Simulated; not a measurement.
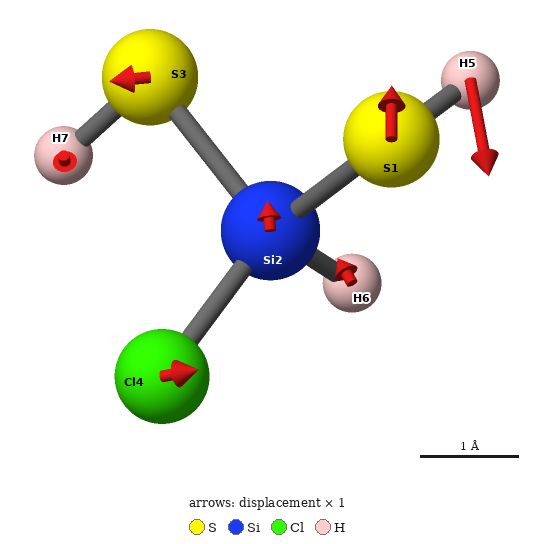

This is a relaxation of SiH$_{3}$S$_{2}$Cl. The starting structure is drawn; red arrows show the displacements, at their true length. The two geometries are superimposed by the best rigid fit.

The picture is a ball-and-stick view, seen at a tilt.

The run was meant to prepare an end point of a later path (torsion) calculation, from a guessed geometry; whether the relaxed structure still is that end point isn't judged here.

The calculation used an electronic-structure code, RKS B3LYP/STO-3G. Settings: no spin polarisation; force threshold 0.015 eV/Å; at most 40 steps.

Q: Which element moves most?

A: Hydrogen: up to 1.14 Å, against 0.64 Å for sulfur.

Q: What happened in the run?

A: H5 moves most after the best rigid fit: 1.14 Å. Largest moves by element: H 1.14 Å, S 0.64 Å, Cl 0.42 Å, Si 0.32 Å. Among the contacts that change: Si2–Cl4 2.020 → 2.142 Å, S1–H5 1.326 → 1.361 Å, S1–Si2 2.144 → 2.127 Å. Among the angles between lasting bonds that change: Cl4–Si2–H6 109.1° → 102.3°, S1–Si2–S3 105.4° → 108.2°, S1–Si2–H6 109.5° → 112.1°. Among other motions, groups turn about S1–Si2 by about 90°, Si2–S3 by about 30°. After 17 accepted moves (19 points after the start) the energy has fallen by 8.12 kcal/mol. The largest force component goes from 2.7 to 0.00038 eV/Å. The line search rejected the trial steps at points 7, 10 of the run, counted from 0.

Limits of the set-up: STO-3G is a minimal basis, so the numbers are rough.

Time and hardware: the B3LYP/STO-3G relaxation behind this (7 atoms in its input) took 38 s (wall time) on one thread of Arm Neoverse V1, with a peak memory of 0.12 GiB. The command was `dft run input.yaml --threads 1 --pin off --max-ram 2048MiB --backend cpu --events-out ev --progress --plain --runs-dir out`. The host was shared, so the time is rough. The program was a development build.
